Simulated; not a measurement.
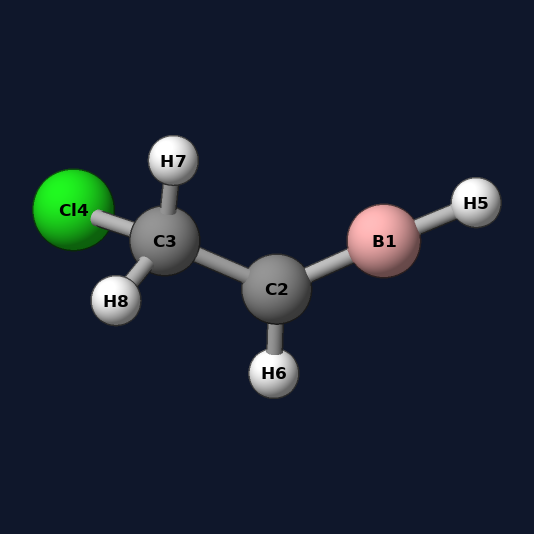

The questions are on Mulliken charges. The computed structure is the end point of a PBE0-D4/def2-TZVP optimisation. No frequency run is at hand to confirm it as a minimum. Properties computed with RKS PBE0-D4/def2-TZVP.

List the Mulliken charges.

| atom | value (e) |
| --- | --- |
| B1 | −0.09 |
| C2 | −0.14 |
| C3 | −0.12 |
| Cl4 | −0.17 |
| H5 | 0.10 |
| H6 | 0.15 |
| H7 | 0.14 |
| H8 | 0.14 |

Mulliken values depend strongly on the basis set and can even reverse the polarity of a bond.

Time and hardware: the PBE0-D4/def2-TZVP run behind this (8 atoms in its input) needed 30 s of wall time on 2 threads of Arm Neoverse V2. The host was shared, so the time is rough. The program was a development build.
